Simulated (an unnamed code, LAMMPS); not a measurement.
# Energy and forces of liquid Mg44Si45Fe11 (at. %) at 1400 K (62 atoms), part 2 of 2

Wanted: forces and levels of liquid Mg44Si45Fe11 (at. %) at 1400 K (62 atoms).

unnamed code; Kohn-Sham DFT, PBEsol, PAW (set soft_2), plane waves.

The cell: 27 Mg, 28 Si and 7 Fe. The starting topology of bonds comes from the classical model. Only the Γ point is sampled, in a cell whose shortest periodic width is 12 Å.

So far: Set-up; Making the structure; Plane-wave single point.

## 3. Plane-wave single point (continued)

Magnetic moments by element and coordination:

```tsv
element	coordination	atoms	mean moment (μB)	spread	least	most
Fe	all	7	1.66	0.362	1.07	2.20
Fe	4	3	1.96	0.182	1.75	2.20
Fe	5	3	1.55	0.226	1.24	1.77
Fe	6	1	1.07	0	1.07	1.07
Mg	all	27	0.0027	0.0084	-0.0136	0.0216
Mg	1	2	0.0138	0.0074	0.0064	0.0212
Mg	2	4	0.0065	0.0091	-0.0025	0.0216
Mg	3	11	0.0046	0.0058	-0.0036	0.0179
Mg	4	6	-0.0033	0.0078	-0.0136	0.0118
Mg	5	2	-5.0e-4	9.0e-4	-0.0014	4.0e-4
Mg	6	2	-0.005	0.0036	-0.0087	-0.0014
Si	all	28	-0.0209	0.0257	-0.0663	0.0335
Si	3	1	0.0335	0	0.0335	0.0335
Si	4	4	-0.0524	0.0147	-0.0663	-0.0279
Si	5	9	-0.0113	0.0143	-0.0239	0.0122
Si	6	8	-0.0197	0.0165	-0.0475	0.0079
Si	7	6	-0.0248	0.0308	-0.061	0.0269
```

States in the cell by windows of 1 eV, zero at the Fermi level; the larger projections on atomic orbitals stand beside the total:

```tsv
from (eV)	to (eV)	total up	total down	Si p	Fe d	Si s	Mg s
-10	-9	2.6	2.7	0.7	0.0	3.6	0.5
-9	-8	6.6	6.5	1.8	0.2	8.9	1.3
-8	-7	7.7	7.7	2.2	0.3	10.7	1.7
-7	-6	6.9	6.8	2.3	0.4	9.8	0.7
-6	-5	3.2	3.3	1.4	0.4	4.1	0.3
-5	-4	6.7	5.4	7.1	1.1	0.8	2.6
-4	-3	15.1	13.3	16.6	4.2	1.8	4.7
-3	-2	23.4	15.6	19.3	12.2	1.9	4.0
-2	-1	26.3	20.4	19.8	17.9	2.0	4.3
-1	0	16.8	22.0	16.2	12.4	1.7	4.6
0	1	17.1	23.9	17.1	10.7	1.9	5.0
1	2	16.9	18.8	16.2	4.5	1.6	4.7
2	3	15.6	17.2	11.0	1.8	1.2	5.1
```

Between -26 and -10 eV lie 2 more states.

The stored curve holds about 221 of the 494 electrons; the rest, give or take the few that broadening carries across the Fermi level, lie in deeper levels below its range.

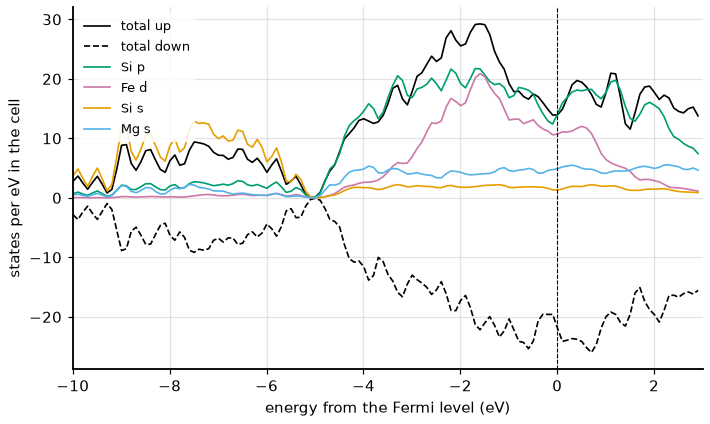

Total and projected density of states, with the broadening of the input. Down spins are drawn downwards.

The levels nearest the highest filled one (over half full), pooled over k-points and spins:

```tsv
level less the highest filled one (eV)	occupation
-0.151	1
-0.146	1
-0.0821	0.998
-0.0757	0.997
-0.0121	0.836
0	0.738
0.0385	0.325
0.0796	0.053
0.0828	0.044
0.112	0.005
0.123	0.002
0.143	0
```

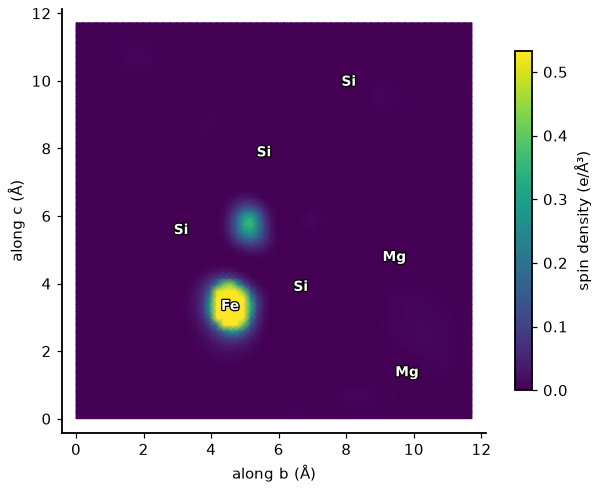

Spin density in the bc plane at fractional x = 0.534, with atoms of Mg and Si and Fe within 0.2 Å of it.

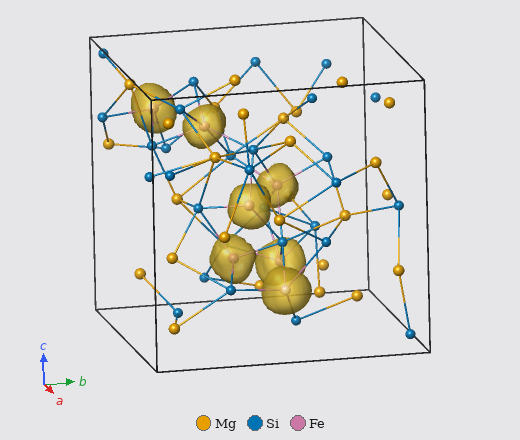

Surface of spin density = 0.062 e/Å³, which holds about 70 % of the integral of its size. Bonds to atoms that aren't drawn are left out.

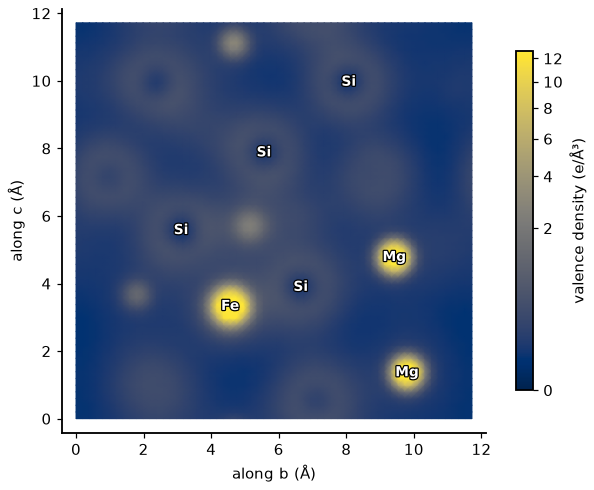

Valence density in the bc plane at fractional x = 0.534, with atoms of Mg and Si and Fe within 0.2 Å of it. It is the smooth field of the valence electrons, not physical close to the nuclei. The colour scale is stretched toward low values.

The cell holds a total moment of 11.6 μB; no search proves this magnetic order the lowest.

## 4. Distances and neighbours

Bonds and neighbours are counted at the geometry of the runs.

Density 1.89 g/cm³, 25.96 Å³ an atom.

Pair distribution functions g(r), in bins of 0.2 Å:

```tsv
r (Å)	total	Si-Si	Si-Mg	Si-Fe	Mg-Mg	Mg-Fe	Fe-Fe
2.10	0.14	0.00	0.00	1.42	0.00	0.00	0.00
2.30	1.09	0.58	0.45	7.76	0.00	0.00	0.00
2.50	1.56	0.79	1.62	5.94	0.27	0.00	8.36
2.70	1.62	2.20	2.19	1.35	0.25	0.91	3.40
2.90	1.59	0.58	2.92	0.00	0.64	2.07	0.00
3.10	1.11	1.00	1.43	0.36	0.74	1.39	2.67
3.30	0.97	1.03	0.86	0.59	1.59	0.60	0.00
3.50	1.12	1.06	0.97	0.52	2.03	0.27	4.33
3.70	1.40	1.79	0.82	1.69	1.67	1.75	3.87
3.90	0.94	1.08	0.72	1.11	0.68	1.56	3.48
4.10	0.84	0.68	0.87	0.58	1.17	0.61	1.57
4.30	0.87	0.98	0.92	1.07	0.85	0.37	0.00
4.50	0.82	0.72	0.79	0.48	1.12	0.84	1.33
4.70	0.79	0.67	0.57	1.19	1.19	0.77	0.00
4.90	1.06	0.95	1.16	0.81	0.80	1.56	1.12
5.10	0.92	1.02	0.78	1.26	1.07	0.79	0.00
5.30	1.04	1.34	1.02	1.17	0.81	0.97	0.00
5.50	1.14	0.92	1.10	1.50	1.39	1.00	0.00
5.70	1.10	1.01	1.25	1.01	0.97	1.03	0.81
```

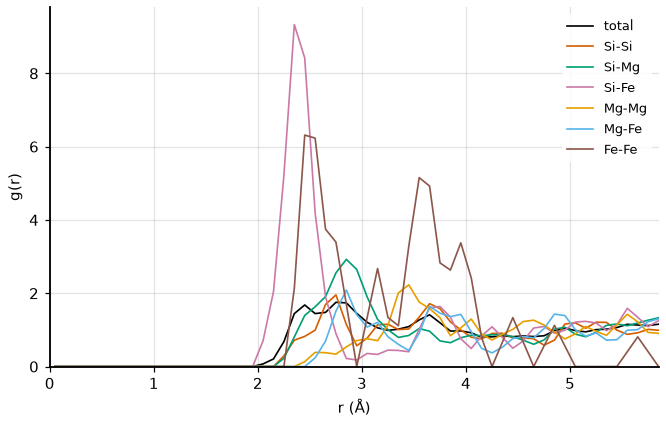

Pair distribution functions, lightly smoothed.

Bonds by pair of elements; cutoffs follow the first minimum of g(r), held within bounds set by covalent radii, and pairs that aren't listed don't count as bonded (cutoffs were set anew for this text, so counts can differ from the run's own analysis):

```tsv
pair A-B	cutoff (Å)	bonds	mean length (Å)	spread (Å)	shortest (Å)	B about A	A about B
Si-Si	2.98	18	2.68	0.158	2.39	1.29	1.29
Si-Mg	3.35	89	2.86	0.245	2.36	3.18	3.30
Si-Fe	2.88	29	2.41	0.132	2.15	1.04	4.14
Fe-Fe	2.58	2	2.50	0.046	2.46	0.571	0.571
```

How many atoms have how many bonded neighbours:

```tsv
element	mean	1	2	3	4	5	6	7
Fe	4.71	0	0	0	3	3	1	0
Mg	3.30	2	4	11	6	2	2	0
Si	5.5	0	0	1	4	9	8	6
```

Bond angles (no mean is given where the spread exceeds 20°):

```tsv
angle	count	mean (°)	spread (°)
Mg-Si-Mg	125	-	-
Si-Mg-Si	123	-	-
Mg-Si-Si	101	-	-
Fe-Si-Mg	62	-	-
Si-Fe-Si	47	-	-
```

Bond length by coordination (bonds to H left out):

```tsv
element	coordination	atoms	mean bond length (Å)
Fe	4	3	2.43
Fe	5	3	2.41
Fe	6	1	2.43
Mg	1	2	2.81
Mg	2	4	2.88
Mg	3	11	2.88
Mg	4	6	2.89
Mg	5	2	2.79
Mg	6	2	2.83
Si	3	1	2.76
Si	4	4	2.63
Si	5	9	2.72
Si	6	8	2.81
Si	7	6	2.7
```

With the cutoffs above, 43 % of Fe atoms have 4 and as many 5, 41 % of Mg atoms have 3 and 32 % of Si atoms have 5 bonded neighbours.

The surroundings of Si43, which has 4 bonded neighbours where the commonest count for Si is 5, nearest first, numbered as they follow in the input and with coordinates relative to it.

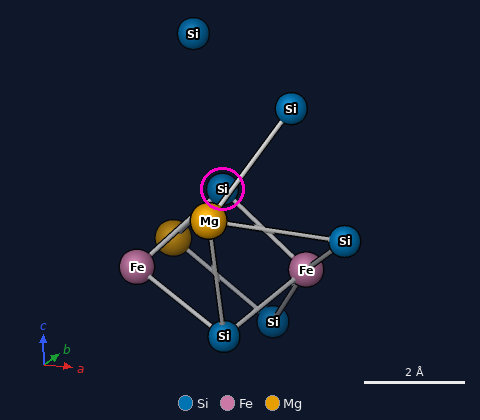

The atoms of the table, within 3.7 Å (arrows a, b, c point along x, y, z); some may hide others; the central atom is ringed.

```tsv
atom	x	y	z	distance (Å)	bonds	moment (μB)	Fx	Fy	Fz (eV/Å)
Si43	0.00	0.00	0.00	0.00	4	-0.06	0.60	-0.39	0.43
Fe57	-1.24	-1.48	-1.33	2.35	4	1.75	0.33	0.01	-0.54
Fe60	1.81	0.03	-1.50	2.35	5	1.24	-1.10	-0.85	0.06
Mg7	-1.78	1.26	-1.62	2.71	5	0.00	-0.01	0.40	0.25
Si39	-0.76	0.45	3.07	3.20	3	0.03	0.99	-0.45	-0.22
Mg2	1.16	-2.98	0.37	3.22	6	0.00	0.30	0.11	0.00
Si52	0.95	-2.05	-2.38	3.29	7	-0.02	-0.21	0.24	0.48
Si40	0.31	1.46	-3.22	3.55	7	-0.03	1.43	0.13	-0.45
Si38	2.31	-1.39	2.40	3.61	6	-0.03	0.51	0.60	0.06
Si34	3.39	-1.35	-0.31	3.66	6	-0.03	-0.92	-0.98	0.90
```

The column of bonds counts only the pairs Si-Si within 2.98 Å, Si-Mg within 3.35 Å, Si-Fe within 2.88 Å, Fe-Fe within 2.58 Å; other neighbours, such as metal atoms beside each other in a compound, aren't counted, and periodic images can show an atom twice.

## 5. Summary of results

```json
{
 "free energy per atom": "-1615.0795 eV/atom",
 "pressure": "-5.359 GPa",
 "r.m.s. force component": "0.6955 eV/Å",
 "wall time of the 1 DFT run": "66 s"
}
```

In words: 5 levels are partly filled, by over 2 % (at Γ alone): no clear gap opens at this level. The cell holds a total moment of 11.6 μB; no search proves this magnetic order the lowest. With the cutoffs above, 43 % of Fe atoms have 4 and as many 5, 41 % of Mg atoms have 3 and 32 % of Si atoms have 5 bonded neighbours.

**Limits.** In the spin-polarised runs the search for a state of lower energy was switched off. The force components of 0.70 eV/Å r.m.s. come partly from thermal motion and partly from the difference between the classical potential and DFT. The run was spin polarised, started with 7 parallel moments, ending at 11.6 μB in the cell; that starting order needn't be the real material's, and it bears on forces, charges and levels. The moments were started parallel, whereas the real liquid is a paramagnet at this temperature. The pressure of -5.4 GPa is that of one thermal frame, in which the classical model's bond lengths enter as well as the volume, without the kinetic term.

Wall times in the study that this comes from, which may hold more runs than are used here (Mg27Fe7Si28, 62 atoms), on shared hosts:

| program | run | level | k-mesh | cutoff | hardware | wall time |
| --- | --- | --- | --- | --- | --- | --- |
| unnamed code | SCF and DOS | PBEsol, spin-polarised | 1×1×1 | 420 eV | 8 threads of Arm Neoverse V1 | 66 s |

[Logs are printed without paths, hosts, clocks, repeated set-up lines and the standing remarks that a program may print on its own settings, such as how far it seeks lower states.]

[Hosts, paths, dates, database ids (printed as entryN), source tags and the programs' standing remarks are cut or masked in the printed files.]
